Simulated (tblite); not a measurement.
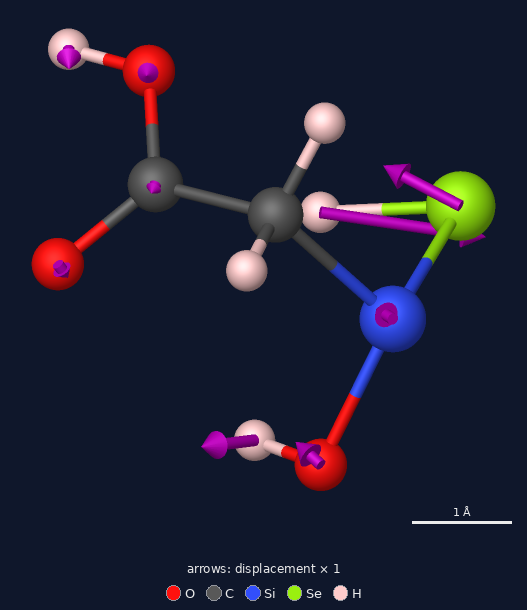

A relaxation of C₂H₅O₃SeSi (multiplicity 2). The starting structure is drawn; purple arrows show the displacements, at their true length. The two geometries are superimposed by the best rigid fit.

Style: ball-and-stick. Shown from a free direction.

All numbers below come from tblite, GFN2-xTB geometry optimisation, gas phase. 

### Atoms of which element are displaced furthest, and by how much?

Hydrogen: up to 1.73 Å, against 0.92 Å for selenium.

### What happened in the run?

The energy falls by 102.7 kJ/mol in 129 geometry steps. The atom that moves furthest after the best rigid fit is an H atom (1.73 Å). Largest moves by element: H 1.73 Å, Se 0.92 Å, O 0.39 Å, Si 0.34 Å, C 0.12 Å. Near-neighbour distances that change, for instance: H–Se 1.536 → 1.438 Å, O–Si 1.708 → 1.613 Å, C–Si 1.878 → 1.943 Å, C–O 1.275 → 1.211 Å. Among the angles between lasting bonds that change: Si–O–H 104.7° → 121.6°, C–O–H 121.9° → 110.8°, C–C–Si 110.2° → 99.1°. Among other motions, groups turn about Se–Si by about 130°, O–Si by about 40°. The run took 0.87 s on 1 thread of Arm Neoverse V1, with other jobs on the host.
